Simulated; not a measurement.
```
Be Ge O
1.0
     2.90573    0.00000    0.00000
    -1.45286    2.51643    0.00000
     0.00000    0.00000    8.28636
Be Ge O
1 2 3
Direct
  0.00000 0.00000 0.00000
  0.33333 0.66667 0.68702
  0.66667 0.33333 0.31298
  0.33333 0.66667 0.11476
  0.66667 0.33333 0.88524
  0.00000 0.00000 0.50000
```

Space group P-3m1; a cell that goes back to a database of computed crystals (as listed there, or changed since), not necessarily the ambient phase; started from the CaSm2S3-164 prototype, which need not be the ambient phase.

Computed with DFT, PBEsol, plane waves, PAW.

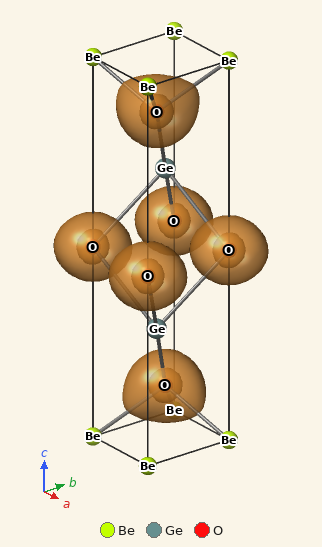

BeGe2O3. Isosurface of the electron localisation function at 0.7 (orange), seen slightly off an axis. Only the valence region is drawn (cores and ρ < 0.01 e/Å³ removed). Sticks mark near contacts.

Question: Where are the electrons localised?

Answer: At this value the surface marks out three regions wrapped around O (the valence shell of each), counted in one cell of 6 atoms. Any copies at cell faces, edges or corners count once. Profiles from the grid: Be–O (1.93 Å): the ELF peaks at about 0.85 in the valence shell of O, 0.7 Å from its nucleus, and is about 0.75 at the midpoint. Ge–O (2.28 Å): the ELF is about 0.25 at the midpoint: no shared electron pair shows on this line.

The PBEsol relaxation behind this (6 atoms in its input) took 37 s of wall time on 2 threads of Arm Neoverse V1, with a peak memory of 0.39 GiB. Launch command: `dft run input.yaml --threads 2 --pin off --max-ram 2211MiB --backend cpu --events-out ev --progress --plain --runs-dir out`. The host was shared with other jobs. The program was a development build.
